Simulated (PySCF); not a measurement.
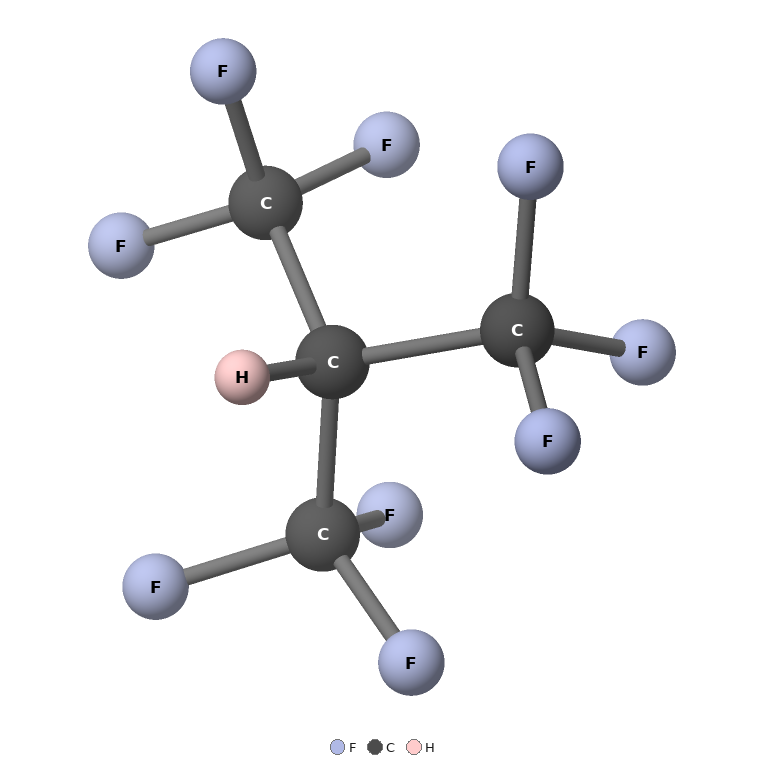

Rendered structure (ball-and-stick style). Every bond is drawn as one stick, whatever its order.

What does the picture show?

The molecule is C₄HF₉. As SMILES it reads `FC(F)(F)C(C(F)(F)F)C(F)(F)F`. It has no ring. Among its groups: C–F bond. The point group is C3. Coordination: 4 C tetrahedral.

The parts below concern this one geometry. Atoms keep their numbers from picture to picture. The geometry was computed by an optimisation with PBE0-D3(BJ)/def2-SVP. No frequency run is at hand to confirm it as a minimum.

### Geometry

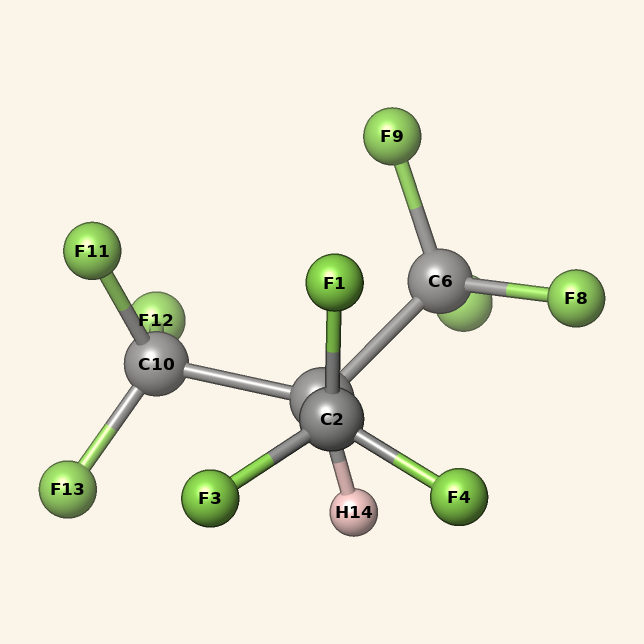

C5 lies behind C2. The molecule seen nearly along the C2–C5 bond, C2 in front. Depth is shown by fading: the farther an atom, the more it takes the colour of the background. No frequency run is at hand to confirm it as a minimum.

Question: What is the torsion angle F1–C2–C5–C6? The sign is positive where the front bond must turn clockwise to cover the back bond.

Answer: 48°, synclinal (gauche). The bonds about C2–C5 are staggered.

### NMR shielding

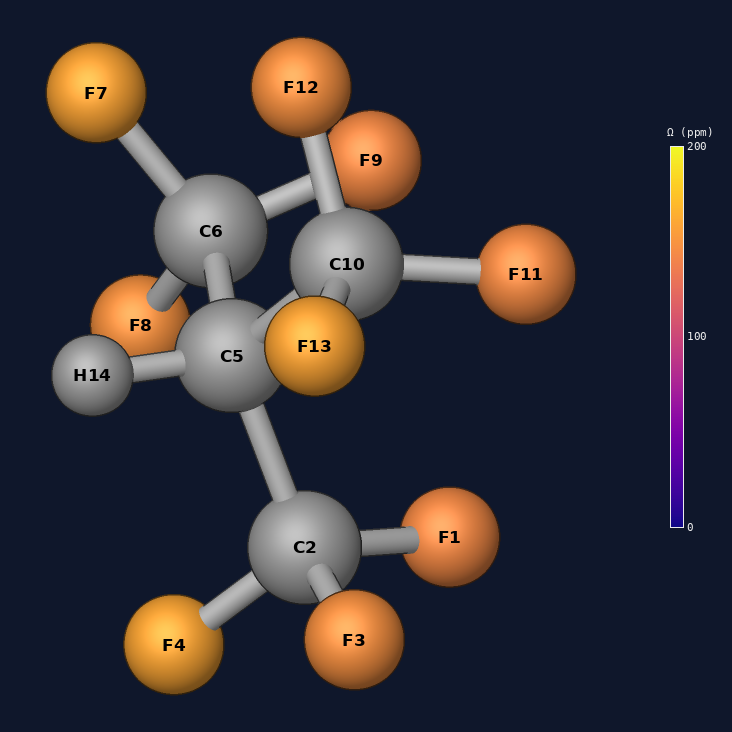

The F atoms are coloured by the span of their shielding tensor. No frequency run is at hand to confirm it as a minimum. Method: GIAO PBE0/pcSseg-1 NMR shielding, non-relativistic, IEF-PCM acetone (PySCF 2.14.0). Principal shieldings σ11 ≤ σ22 ≤ σ33, span Ω = σ33 − σ11, skew κ = 3(σiso − σ22)/Ω.

Give the shielding tensors of the F atoms.

```tsv
atom	σ11	σ22	σ33	σiso	Ω	κ
F1, F9, F11	185.2	265.4	329.2	259.9	144.1	−0.11
F3, F8, F12	181.4	254.9	329.5	255.3	148.1	0.01
F4, F7, F13	168.3	235.0	328.3	243.8	159.9	0.17
```

Shieldings and span in ppm.

### Levels of theory compared

No frequency run is at hand to confirm it as a minimum. Program: PySCF 2.14.0.

Compare HOMO energy (eV), HOMO–LUMO gap (eV) at these levels: PBE0/pcSseg-1 in acetone (IEF-PCM); PBE0/pcSseg-1 in chloroform (IEF-PCM); PBE0/pcSseg-1 in tetrahydrofuran (IEF-PCM); WP04/pcSseg-1 in chloroform (IEF-PCM); ωB97X-D/pcSseg-1 in chloroform (IEF-PCM).

```
                                     level  HOMO energy (eV)  HOMO–LUMO gap (eV)
        PBE0/pcSseg-1 in acetone (IEF-PCM)            −11.47               13.17
     PBE0/pcSseg-1 in chloroform (IEF-PCM)            −11.52               13.04
PBE0/pcSseg-1 in tetrahydrofuran (IEF-PCM)            −11.50               13.10
     WP04/pcSseg-1 in chloroform (IEF-PCM)            −12.97               12.35
  ωB97X-D/pcSseg-1 in chloroform (IEF-PCM)            −13.53               16.88
```

### Charges

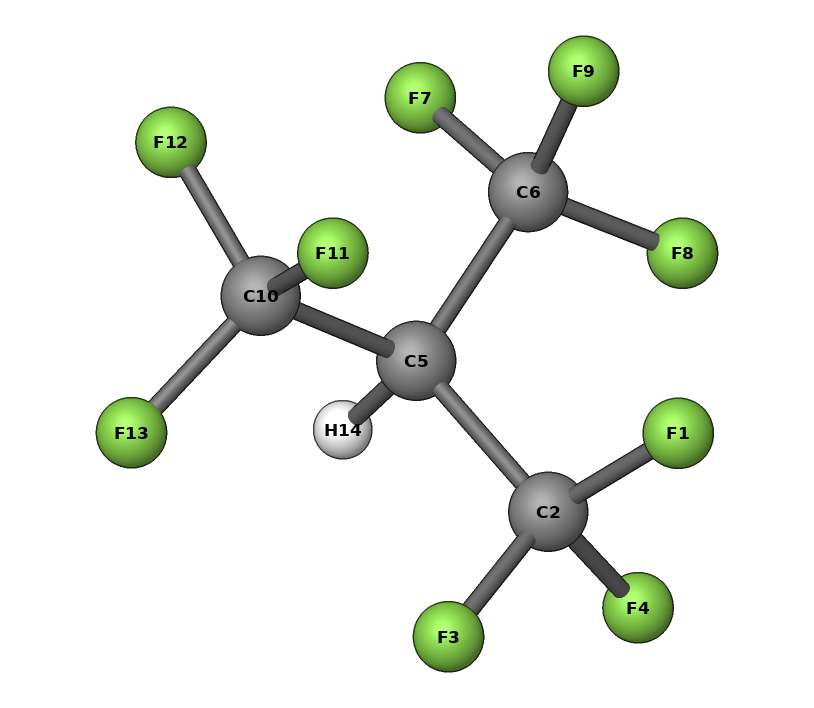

The questions are on Hirshfeld charges. No frequency run is at hand to confirm it as a minimum. Method: PBE0/pcSseg-1 in acetone (IEF-PCM) (PySCF 2.14.0).

Question: Which atom carries the highest charge (most positive or least negative)?

Answer: C2, C6, C10 (0.26 e).

Question: And the lowest?

Answer: C5 (−0.10 e).

Give the Hirshfeld charges atom by atom.

| atom | value (e) |
| --- | --- |
| F1 | −0.09 |
| C2 | 0.26 |
| F3 | −0.08 |
| F4 | −0.08 |
| C5 | −0.10 |
| C6 | 0.26 |
| F7 | −0.08 |
| F8 | −0.08 |
| F9 | −0.09 |
| C10 | 0.26 |
| F11 | −0.09 |
| F12 | −0.08 |
| F13 | −0.08 |
| H14 | 0.08 |

### Bond orders

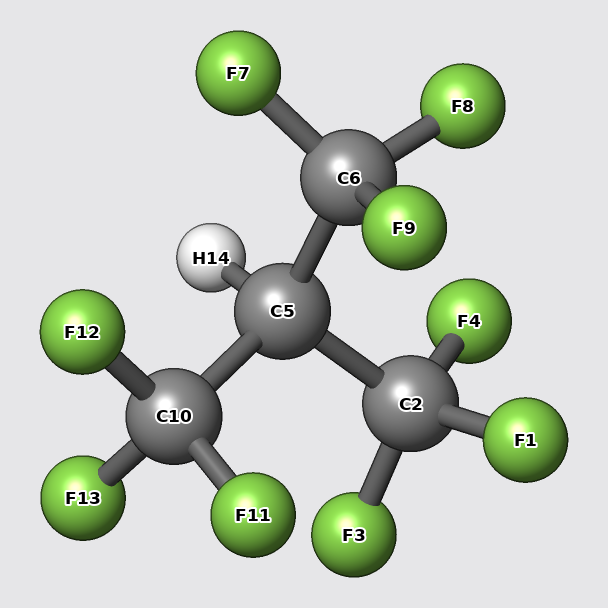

The thickness of each stick grows with its Mayer bond order. No frequency run is at hand to confirm it as a minimum. Computed with PBE0/pcSseg-1 in acetone (IEF-PCM) (PySCF 2.14.0).

List the Mayer bond orders of C2–C5, C5–H14, F1–C2, C2–F3, C2–F4 (one bond of each equivalent set).

```
  bond  Mayer order  length (Å)
 C2–C5         0.94       1.534
C5–H14         0.89       1.099
 F1–C2         1.03       1.327
 C2–F3         1.02       1.329
 C2–F4         1.02       1.329
```

Wall times with 14 atoms in the input: PBE0/pcSseg-1 NMR shielding (3 runs), 34 to 39 s each; WP04/pcSseg-1 NMR shielding, 39 s; wB97X-D/pcSseg-1 NMR shielding, 53 s; PBE0-D3(BJ)/def2-SVP geometry optimisation, 6 min. They ran on one thread of Arm Neoverse V2. The times give a sense of scale, and aren't a controlled comparison. The hosts were shared, so the times are rough.
